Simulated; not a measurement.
**Al$_{2}$Ga$_{3}$P$_{5}$: geometry relaxation (part 1 of 2)**

- system: Al$_{2}$Ga$_{3}$P$_{5}$ (I-4m2, 10 atoms in the cell)
- method: DFT PBE, scalar-relativistic, plane waves, PAW, no spin polarisation

The structure was made by a generator, so it may or may not be a known phase.

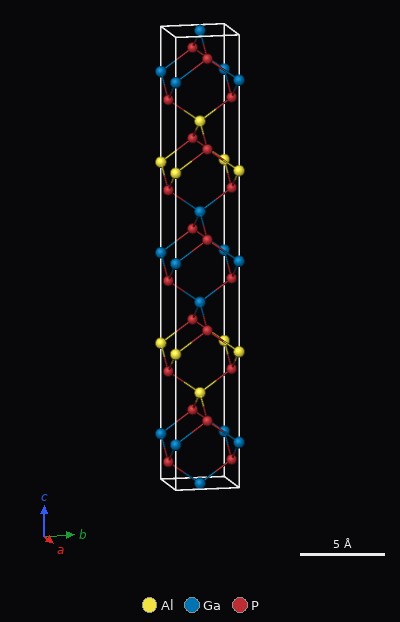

**Figure 1.** The structure as given in the input (ball-and-stick view of the cell 2 times as large as that of the calculation, set on its symmetry axes, seen slightly off an axis). An atom can appear more than once, as a periodic image.

### Summary

- outcome: converged
- space group (tolerance 0.01 Å): I-4m2 (119)
- electrons treated: 70
- free energy: −16207.5546 eV
- Fermi energy: 5.954 eV
- gap on the k-point mesh: 1.57 eV
- pressure: 0.00 GPa
- final volume: 208.77 Å³
- largest force (length of the vector) at the end: under 0.001 eV/Å
- final cell: a = 14.035 Å, b = 14.035 Å, c = 14.035 Å, α = 164.05°, β = 164.05°, γ = 22.63°
- hardware: 4 threads of AMD EPYC (Zen 5), 192 GiB of memory available, shared host
- wall time: 43 s (CPU time 2.8 min)
- peak memory: 1.1 GiB

### The input
```yaml
crystal:
  lattice:
    - [-1.9470193, 1.9470193, 13.7670442]
    - [1.9470193, -1.9470193, 13.7670442]
    - [1.9470193, 1.9470193, -13.7670442]
  atoms:
    - { symbol: Al, position: [0.700002, 0.700002, 0.0] }
    - { symbol: Al, position: [0.299998, 0.299998, 0.0] }
    - { symbol: Ga, position: [0.900015, 0.900015, 0.0] }
    - { symbol: Ga, position: [0.5, 0.5, 0.0] }
    - { symbol: Ga, position: [0.099985, 0.099985, 0.0] }
    - { symbol: P, position: [0.25, 0.75, 0.5] }
    - { symbol: P, position: [0.849793, 0.349793, 0.5] }
    - { symbol: P, position: [0.45002, 0.95002, 0.5] }
    - { symbol: P, position: [0.04998, 0.54998, 0.5] }
    - { symbol: P, position: [0.650207, 0.150207, 0.5] }
basis:
  ecutwfc: 420
kpoints:
  mp_grid: { grid: [10, 10, 10] }
hamiltonian:
  xc: pbe
scf:
  occupations: { method: fixed }
output:
  forces: true
  stress: true
  eigenvalues: true
relax:
  adjacent_minimum: "off"
  f_tol: 0.001
  max_steps: 60
  cell: { stress_tol: 0.01 }
```

Launch command:
```bash
dft run input.yaml --threads 4 --pin off --max-ram 8192MiB --backend cpu --events-out ev --progress --plain --runs-dir out
```

### What the program printed
```
basis.fft_grid_basis auto: the FFT boxes are laid along the combinations [[1, 0, 1], [0, 1, 1], [0, 0, 1]] of the cell's own vectors, 3.894, 3.894 and 14.040 Å long. The dense box has 27×27×96 points. Along the cell's own vectors, as sized, it would have 96×96×96, 12.64 times as many. Of the 8 symmetry operations that the crystal satisfies within crystal.symmetry.tolerance (time reversal apart; of a slab, those that keep its plane) the dense box along the cell's own vectors carries 8, and the one as laid loses 6 of those. basis.fft_grid_basis: typed keeps the cell's own vectors: state it where this run's energies or levels are differenced outside the engine with another run's, or held beside a run that keeps those vectors.
Engine: dft, x86_64-unknown-linux-gnu
Pseudopotentials: kind: paw
Pseudopotential: Al, paw, valence charge 3, recommended cutoff 420 eV (normal), Al.paw
Pseudopotential: Ga, paw, valence charge 13, recommended cutoff 420 eV (normal), Ga.paw
Pseudopotential: P, paw, valence charge 5, recommended cutoff 420 eV (normal), P.paw
Functional definition: PBE
  parameter kappa = 0.804
  parameter beta = 0.06672455060314922
  exchange = pbe_x(kappa = kappa, mu = beta*pi^2/3)
  correlation = pbe_c(beta = beta)
Crystal: 10 atoms, lattice volume = 208.757 Å³
Basis set: ecut = 420 eV, 4139 PW (Γ), FFT grids on a1+a3, a2+a3, a3, exchange–correlation on 54×54×192 points (8 copies of the dense FFT grid, shifted against one another)
Bands: 45, of which v1, the nominal top of the filled ones, is band 35 counted from 1 (34 counted from 0)
Symmetry: 8 space group operations
Space group: I-4m2 (ITA 119), of the structure as read, at distance tolerance 5.9e-5 Å
k-points: 102 of 1000 (time reversal used)
Non-local potential: Al, projectors of the file, l = 0: 2, l = 1: 2, l = 2: 1
Non-local potential: Ga, projectors of the file, l = 0: 2, l = 1: 2, l = 2: 3, l = 3: 1
Non-local potential: P, projectors of the file, l = 0: 2, l = 1: 2, l = 2: 2
PAW form: soft (Blöchl's): semilocal exchange-correlation on the pseudo side does not see the compensation charge
PAW one-centre angular grid: Al, 110 points (default); XC on 64 Gauss nodes
PAW one-centre angular grid: Ga, 590 points (default); XC on 64 Gauss nodes
PAW one-centre angular grid: P, 110 points (default); XC on 64 Gauss nodes
Initial density: superposition of atomic densities (neutral atoms: chi_scale 0, normalization atom), corrected by the library's trained network
Initial wavefunctions: pseudopotential atomic-orbital guess
Functional: x = pbe(κ = 0.804, μ = 0.2195149727645171), c = pbe(β = 0.06672455060314922)
SCF iter   1: F=—  HF=-16207.557001 eV  |F-HF|=—  |Δ(HF+E_count)|=         —  Δρ=1.43e-3  dr2=8.39e-3  ethr=1.77e-3  ⟨swp⟩=6.1  Hψ=17654  notcnv=0  defer=789
preconditioner: auto → Resta (q_TF=auto, 2.274 Å⁻¹)  ε∞=3.9  [insulator: Δε(μ)=1.568 eV  Ē_g=12.622 eV  n_scr=40 (ndim 8)  ℏωp=21.5 eV  f_vac=0.001  ε∞_Penn≈3.9]
SCF iter   2: F=—  HF=-16207.554190 eV  |F-HF|=—  |Δ(HF+E_count)|=   2.81e-3  Δρ=7.38e-4  dr2=1.75e-3  ethr=1.20e-5  ⟨swp⟩=3.7  Hψ=9750  notcnv=0  defer=816
SCF iter   3: F=—  HF=-16207.554430 eV  |F-HF|=—  |Δ(HF+E_count)|=   2.40e-4  Δρ=3.18e-4  dr2=3.60e-4  ethr=2.50e-6  ⟨swp⟩=2.0  Hψ=7919  notcnv=0  defer=816
SCF iter   4: F=—  HF=-16207.554421 eV  |F-HF|=—  |Δ(HF+E_count)|=   9.49e-6  Δρ=1.27e-4  dr2=5.43e-5  ethr=5.14e-7  ⟨swp⟩=2.0  Hψ=7735  notcnv=0  defer=816
SCF iter   5: F=—  HF=-16207.554594 eV  |F-HF|=—  |Δ(HF+E_count)|=   1.73e-4  Δρ=3.97e-5  dr2=4.93e-6  ethr=7.75e-8  ⟨swp⟩=3.0  Hψ=9015  notcnv=0  defer=816
SCF iter   6: F=—  HF=-16207.554598 eV  |F-HF|=—  |Δ(HF+E_count)|=   4.27e-6  Δρ=1.59e-5  dr2=4.76e-7  ethr=7.04e-9  ⟨swp⟩=2.0  Hψ=7714  notcnv=0  defer=816
SCF iter   7: F=-16207.554599 eV  HF=-16207.554599 eV  |F-HF|=4.75e-8  |Δ(HF+E_count)|=   5.66e-7  Δρ=4.31e-6  dr2=4.33e-8  ethr=1.43e-10  ⟨swp⟩=16.5  Hψ=29075  notcnv=0
SCF 1 converged in 7 iterations: F = -16207.554599 eV  dr2 = 4.33e-8
  greatest PAW one-centre occupation: 0.994 electrons in one spin orbital (limit 2), on the Ga atom at site 4 (counted from 0), in its partial waves of l = 2
relax step   1: F+E_penalty+E_count = -16207.55459860 eV  Δ(F+E_penalty+E_count) = +0.000e0 eV  max|allowed force component| = 2.852e-3 eV/Å  Δτ_max = 0.0000 Å  P = +0.007 GPa  Ω = 208.757 Å³  (7 SCF iters, dr2 threshold 1.00e-7 eV, accepted)
Crystal: 10 atoms, lattice volume = 208.771 Å³
Basis set: ecut = 420 eV, 4137 PW (Γ), FFT grids on a1+a3, a2+a3, a3, exchange–correlation on 54×54×192 points (8 copies of the dense FFT grid, shifted against one another)
Initial density: handed on by an earlier stage of this run
Initial wavefunctions: those handed on with the density
iter 1 solved again at ethr=3.27e-9 eV; its pass at ethr=3.10e-3 eV (dr2=2.29e-6 eV) is discarded
SCF iter   1: F=—  HF=-16207.554576 eV  |F-HF|=—  |Δ(HF+E_count)|=         —  Δρ=3.77e-5  dr2=2.51e-6  ethr=3.27e-9  ⟨swp⟩=3.2  Hψ=17989  notcnv=0  defer=436
preconditioner: auto → Resta (q_TF=auto, 2.274 Å⁻¹)  ε∞=3.9  [insulator: Δε(μ)=1.574 eV  Ē_g=12.575 eV  n_scr=40 (ndim 8)  ℏωp=21.5 eV  f_vac=0.000  ε∞_Penn≈3.9]
SCF iter   2: F=—  HF=-16207.554606 eV  |F-HF|=—  |Δ(HF+E_count)|=   2.99e-5  Δρ=2.23e-5  dr2=8.93e-7  ethr=3.27e-9  ⟨swp⟩=2.2  Hψ=5704  notcnv=0  defer=436
SCF iter   3: F=—  HF=-16207.554606 eV  |F-HF|=—  |Δ(HF+E_count)|=   1.70e-7  Δρ=4.28e-6  dr2=9.46e-8  ethr=1.28e-9  ⟨swp⟩=3.0  Hψ=7774  notcnv=0  defer=436
SCF iter   4: F=—  HF=-16207.554606 eV  |F-HF|=—  |Δ(HF+E_count)|=   1.28e-8  Δρ=1.49e-6  dr2=3.49e-9  ethr=1.35e-10  ⟨swp⟩=2.0  Hψ=7721  notcnv=0  defer=436
SCF iter   5: F=-16207.554606 eV  HF=-16207.554606 eV  |F-HF|=5.28e-10  |Δ(HF+E_count)|=   2.72e-9  Δρ=5.71e-7  dr2=4.74e-10  ethr=1.53e-12  ⟨swp⟩=12.3  Hψ=28145  notcnv=0
SCF 2 converged in 5 iterations: F = -16207.554606 eV  dr2 = 4.74e-10
  greatest PAW one-centre occupation: 0.994 electrons in one spin orbital (limit 2), on the Ga atom at site 2 (counted from 0), in its partial waves of l = 2
relax step   2: F+E_penalty+E_count = -16207.55460590 eV  Δ(F+E_penalty+E_count) = -7.304e-6 eV  max|allowed force component| = 4.344e-4 eV/Å  Δτ_max = 0.0003 Å  P = +0.001 GPa  Ω = 208.771 Å³  energy of the carried Pulay correction = -3.080e-6 eV  (5 SCF iters, dr2 threshold 1.07e-9 eV, accepted)
Crystal: 10 atoms, lattice volume = 208.773 Å³
iter 1 solved again at ethr=1.91e-10 eV; its pass at ethr=3.10e-3 eV (dr2=1.34e-7 eV) is discarded
SCF iter   1: F=—  HF=-16207.554577 eV  |F-HF|=—  |Δ(HF+E_count)|=         —  Δρ=9.43e-6  dr2=1.36e-7  ethr=1.91e-10  ⟨swp⟩=3.2  Hψ=18010  notcnv=0  defer=1
SCF iter   2: F=—  HF=-16207.554607 eV  |F-HF|=—  |Δ(HF+E_count)|=   2.98e-5  Δρ=5.46e-6  dr2=4.95e-8  ethr=1.91e-10  ⟨swp⟩=2.0  Hψ=6184  notcnv=0  defer=1
SCF iter   3: F=—  HF=-16207.554607 eV  |F-HF|=—  |Δ(HF+E_count)|=   5.61e-9  Δρ=1.09e-6  dr2=3.57e-9  ethr=7.08e-11  ⟨swp⟩=2.6  Hψ=6339  notcnv=0  defer=1
SCF iter   4: F=—  HF=-16207.554607 eV  |F-HF|=—  |Δ(HF+E_count)|=  3.35e-10  Δρ=4.85e-7  dr2=3.83e-10  ethr=5.09e-12  ⟨swp⟩=2.0  Hψ=7724  notcnv=0  defer=1
SCF iter   5: F=-16207.554607 eV  HF=-16207.554607 eV  |F-HF|=9.09e-12  |Δ(HF+E_count)|=  4.91e-11  Δρ=2.42e-7  dr2=9.53e-11  ethr=1.00e-12  ⟨swp⟩=9.9  Hψ=24802  notcnv=0
SCF 3 converged in 5 iterations: F = -16207.554607 eV  dr2 = 9.53e-11
relax step   3: F+E_penalty+E_count = -16207.55460651 eV  Δ(F+E_penalty+E_count) = -6.102e-7 eV  max|allowed force component| = 1.695e-4 eV/Å  Δτ_max = 0.0001 Å  P = +0.001 GPa  Ω = 208.773 Å³  energy of the carried Pulay correction = -3.554e-6 eV  (5 SCF iters, dr2 threshold 2.52e-10 eV, accepted)
Initial wavefunctions: pseudopotential atomic-orbital guess (no wavefunctions were taken with the density)
iter 1 solved again at ethr=1.04e-7 eV; its pass at ethr=3.10e-3 eV (dr2=7.31e-5 eV) is discarded
SCF iter   1: F=—  HF=-16207.554488 eV  |F-HF|=—  |Δ(HF+E_count)|=         —  Δρ=1.28e-6  dr2=2.82e-9  ethr=1.04e-7  ⟨swp⟩=4.4  Hψ=31171  notcnv=0  defer=816
eigensolver tolerance schedule: the retry pair's looser diagonalisation over-reported the residual by 25922.08 of it (diagonalisation noise at 6.90 of the residual, at the tolerance the schedule requests for it); recorded, not acted on — ethr = c·dr2/N_el stays at c = 1.0e-1
preconditioner: auto → Resta (q_TF=auto, 2.274 Å⁻¹)  ε∞=3.9  [insulator: Δε(μ)=1.574 eV  Ē_g=12.617 eV  n_scr=40 (ndim 8)  ℏωp=21.5 eV  f_vac=0.000  ε∞_Penn≈3.9]
SCF iter   2: F=—  HF=-16207.554607 eV  |F-HF|=—  |Δ(HF+E_count)|=   1.19e-4  Δρ=4.88e-7  dr2=7.10e-10  ethr=4.03e-12  ⟨swp⟩=4.7  Hψ=11638  notcnv=0  defer=816
SCF iter   3: F=—  HF=-16207.554607 eV  |F-HF|=—  |Δ(HF+E_count)|=  3.27e-11  Δρ=3.33e-7  dr2=1.57e-10  ethr=1.01e-12  ⟨swp⟩=1.9  Hψ=4740  notcnv=0  defer=816
SCF iter   4: F=—  HF=-16207.554607 eV  |F-HF|=—  |Δ(HF+E_count)|=  7.82e-11  Δρ=1.72e-7  dr2=4.47e-11  ethr=1.00e-12  ⟨swp⟩=1.1  Hψ=4153  notcnv=0  defer=816
SCF iter   5: F=-16207.554607 eV  HF=-16207.554607 eV  |F-HF|=5.46e-12  |Δ(HF+E_count)|=  3.64e-11  Δρ=2.25e-8  dr2=8.80e-13  ethr=1.00e-12  ⟨swp⟩=18.0  Hψ=34355  notcnv=0
SCF 4 converged in 5 iterations: F = -16207.554607 eV  dr2 = 8.80e-13
relax step   4: F+E_penalty+E_count = -16207.55460705 eV  Δ(F+E_penalty+E_count) = -5.374e-7 eV  max|allowed force component| = 1.712e-4 eV/Å  Δτ_max = 0.0000 Å  P = +0.001 GPa  Ω = 208.773 Å³  stress off target by 8.27e-4 GPa  SCF on the basis re-selected at this cell (its energy is not comparable with the rows above)  (5 SCF iters)
```

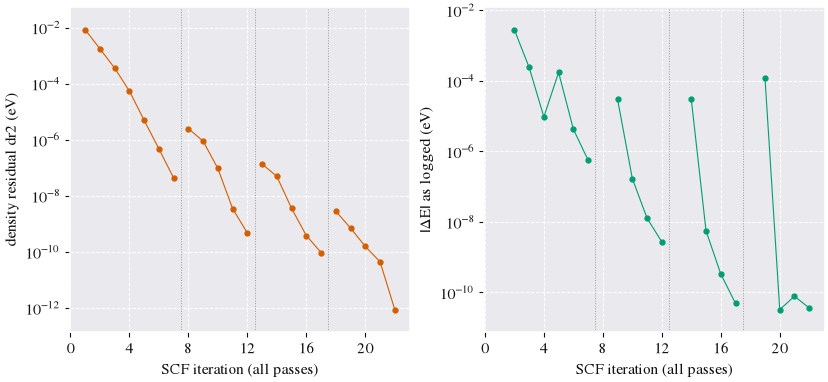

**Figure 2.** Convergence of the self-consistent field: density residual dr2 and size of the energy change against the SCF iteration. The dotted lines part the SCF passes of the relaxation: geometry steps, rejected trials and re-solves on a re-selected basis. The passes take 7, 5, 5 and 5 iterations.

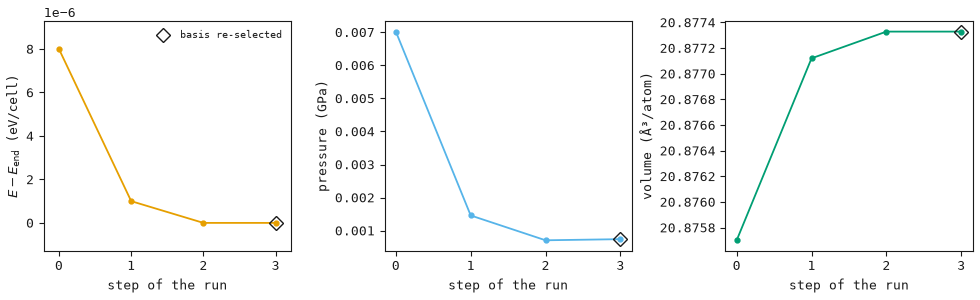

**Figure 3.** Progress of the relaxation, step by step (the first geometry is step 0 here and step 1 in the log). The atoms keep their places relative to the cell (all moves are under 0.005 Å). The space group stays I-4m2 (No. 119). The energy falls by next to nothing (0.0 meV per cell of the calculation) in 2 geometry steps. The largest force component goes from 0.0029 to 0.00017 eV/Å. Pressure: 0.01 GPa at the start and 0.00 GPa at the end. A last SCF at the same geometry on a re-selected plane-wave basis shifts the energy by next to nothing (0.0 meV per cell of the calculation).
